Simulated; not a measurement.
# BP (model cell, started as NiAs type): from the cell to its phonons, part 2 of 2

Wanted: vibrations and spectra of BP (model cell, started as NiAs type); the cell is already relaxed. After the zone centre comes a 3×3×2 q mesh on a 15×15×8 k mesh.

DFT PBE, scalar-relativistic, plane waves, PAW; PAW set soft_1.

So far. Step 2 (Modes at Γ): Before it was imposed, the acoustic sum rule was missed by 8.6e-6 eV/Å². Small misses are needed for a sound result but don't prove that mesh and cutoff are converged. The lowest optical mode is imaginary, 441.0i cm⁻¹, so the energy falls along it.

The structure was built from a prototype and need not be the compound's stable phase.

## Step 3: The dispersion (continued)

Interpolated from a 3×3×2 q mesh. The phonon branches at the labelled points (cm⁻¹):

```tsv
point	branch 1	branch 2	branch 3	branch 4	branch 9	branch 10	branch 11	branch 12
Γ	-441	-323	-323	0	271	271	278	392
M	-363	74	141	163	352	375	421	489
K	-399	121	121	151	352	365	365	365
Γ	-441	-323	-323	0	271	271	278	392
A	-220	-220	-129	-129	260	260	285	285
L	-188	-188	73	73	355	355	407	407
H	-169	-169	89	89	342	342	418	418
A	-220	-220	-129	-129	260	260	285	285
jump to L	-188	-188	73	73	355	355	407	407
M	-363	74	141	163	352	375	421	489
jump to H	-169	-169	89	89	342	342	418	418
K	-399	121	121	151	352	365	365	365
```

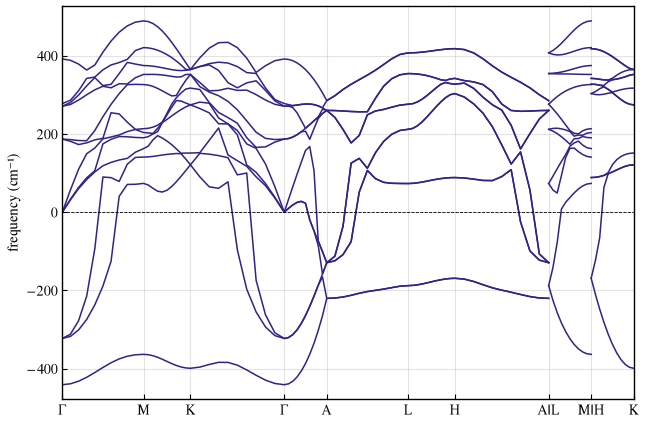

Phonon branches along the path.

The phonon density of states has structure finer than the step of the table below, so its rows give means over 50 cm⁻¹, whole bins alone (the curve runs from -445 to 495 cm⁻¹). Peaks (cm⁻¹: height): -375.0: 0.0101, 145.0: 0.0275, 245.0: 0.0322, 315.0: 0.0446, 405.0: 0.0250.

Tetrahedra on a 24×24×12 mesh, mean over bins of 10 cm-1. Interpolated from a 3×3×2 q mesh. The phonon density of states by wavenumber; means over each step:

```tsv
wavenumber (cm⁻¹)	phonon density of states (1/cm⁻¹/cell)
-400	0.00420
-350	0.00705
-300	0.00452
-250	0.00434
-200	0.00432
-150	0.00405
-100	0.00329
-50	0.00251
0	0.00285
50	0.0140
100	0.0172
150	0.0212
200	0.0267
250	0.0286
300	0.0349
350	0.0327
400	0.0213
450	0.00565
```

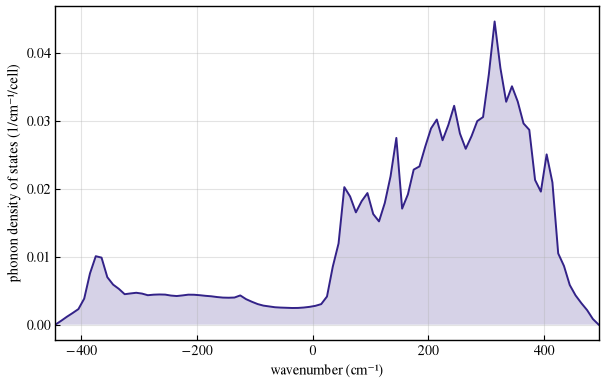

Phonon density of states against wavenumber.

The partial phonon density of states has structure finer than the step of the table below, so its rows give means over 50 cm⁻¹, whole bins alone (the curve runs from -451 to 513 cm⁻¹). Peaks (cm⁻¹: height): B -366.1: 0.00872, -323.6: 0.0066, -281.2: 0.00651, -220.5: 0.00631, -159.9: 0.00693, 313.1: 0.0222, 404.1: 0.0214; P 58.4: 0.0183, 143.3: 0.0169, 240.3: 0.0202, 349.5: 0.0232.

Phonopy on the run's constants, 21x21x11 mesh, Gaussian sigma 6.9 cm-1. Interpolated from a 3×3×2 q mesh. The partial phonon density of states by wavenumber; means over each step; values in 1/cm⁻¹/cell:

```tsv
wavenumber (cm⁻¹)	B	P
-400	0.00370	6.2e-4
-350	0.00631	5.7e-4
-300	0.00451	3.6e-4
-250	0.00388	3.1e-4
-200	0.00321	2.8e-4
-150	0.00461	7.1e-4
-100	0.00212	6.1e-4
-50	0.00189	0.00101
0	5.1e-4	0.00150
50	0.00245	0.0118
100	0.00476	0.0127
150	0.00625	0.0148
200	0.00886	0.0177
250	0.0108	0.0180
300	0.0179	0.0167
350	0.0142	0.0187
400	0.0179	0.00321
450	0.00544	4.1e-4
```

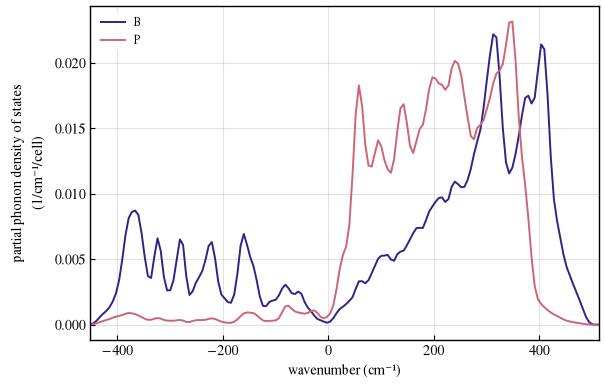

Partial phonon density of states, plotted against wavenumber.

Symmetry leaves 6 wavevectors to solve. The lowest mode among them, the acoustic zeros apart, lies at Γ and is imaginary, 441.0i cm⁻¹, so the energy falls along it.

## Step 4: Another isotope

An isotope changes the mass and not the force constants, so no new electronic calculation is needed; the shifts show which modes move this element.

The same force constants with the mass of B changed from 10.810 to 10.013 u (phonopy, no LO-TO term). Both lists are sorted by frequency; levels can cross, so a row need not hold one and the same mode. Modes under 3 cm⁻¹ are left out. Isotope shifts, by row, the first 40 of 45 rows:

```tsv
q	rank	natural mass (cm⁻¹)	changed mass (cm⁻¹)
0 0 0	1	-441	-453.8
0 0 0	2	-322.9	-335.4
0 0 0	3	-322.9	-335.4
0 0 0	7	187.1	187.1
0 0 0	8	187.1	187.1
0 0 0	9	271	278.9
0 0 0	10	271	278.9
0 0 0	11	277.9	288.7
0 0 0	12	391.9	391.9
0 0 -0.5	1	-220.2	-226.8
0 0 -0.5	2	-220.2	-226.8
0 0 -0.5	3	-129	-132.3
0 0 -0.5	4	-129	-132.3
0 0 -0.5	5	-129	-132.3
0 0 -0.5	6	-129	-132.3
0 0 -0.5	7	260.4	263.9
0 0 -0.5	8	260.4	263.9
0 0 -0.5	9	260.4	263.9
0 0 -0.5	10	260.4	263.9
0 0 -0.5	11	285.4	287.9
0 0 -0.5	12	285.4	287.9
0 0.3333 0	1	-378	-390.9
0 0.3333 0	2	-61.42	-63.82
0 0.3333 0	3	82.16	82.53
0 0.3333 0	4	131.8	131.9
0 0.3333 0	5	193.5	196.1
0 0.3333 0	6	194.1	196.5
0 0.3333 0	7	256.7	258.4
0 0.3333 0	8	294.6	296.4
0 0.3333 0	9	328.4	336.5
0 0.3333 0	10	340.4	351.3
0 0.3333 0	11	381.4	389.7
0 0.3333 0	12	453.5	470.5
0 0.3333 -0.5	1	-197.7	-204.8
0 0.3333 -0.5	2	-197.7	-204.8
0 0.3333 -0.5	3	78.5	78.57
0 0.3333 -0.5	4	78.5	78.57
0 0.3333 -0.5	5	172.6	175.8
0 0.3333 -0.5	6	172.6	175.8
0 0.3333 -0.5	7	261.3	266.6
```

A mode of this element alone would shift by +3.90 %. The highest zone-centre frequency without the field goes from 391.9 to 391.9 cm⁻¹ (+0.0 %).

## Step 5: Summary of results

```yaml
space_group_within_0p01_a: P6_3/mmc
volume_per_atom: 10.3 Å³
electronic_character: no gap on this mesh
highest_optical_mode_at_the_zone_centre_no_lo_to_term: 392 cm⁻¹
lowest_optical_zone_centre_mode: -441 cm⁻¹
lowest_mode_on_the_q_mesh_acoustic_modes_at_gamma_apart: -441 cm⁻¹
highest_frequency_on_the_path_or_at_a_solved_wavevector: 489 cm⁻¹
imaginary_modes_on_the_3x3x2_q_mesh: yes
```

In words: Modes are clearly imaginary (beyond 10i cm⁻¹) at 6 of the 6 irreducible wavevectors, most at Γ (441.0i cm⁻¹), so this structure is not a minimum of the energy. The optical modes at Γ span -441 to 392 cm⁻¹ (negative means imaginary). The highest mode in this list at Γ, 391.9 cm⁻¹, is mostly motion of P (100 % of the kinetic energy). With no gap, or one that is small against the smearing, the frequencies hang on the k mesh and the smearing, most of all near Kohn anomalies. A phonon run warned that its eigensolver left some bands unconverged in a pass. The starting cell was built on a prototype and not taken from a measurement, so the phase need not exist. These are harmonic frequencies at zero temperature: anharmonic shifts, linewidths and thermal expansion are left out.

Cost of the run (DFPT phonons, PBE, BP, 4 atoms, k-mesh 15×15×8, cutoff 420 eV, q-mesh 3×3×2): 2.8 min of wall time on 4 threads of Arm Neoverse V1, shared host.

[Logs are printed without paths, hosts, clocks, repeated set-up lines and the standing remarks that a program may print on its own settings, such as how far it seeks lower states.]

[Hosts, paths, dates, database ids (printed as entryN), source tags and the programs' standing remarks are cut or masked in the printed files.]
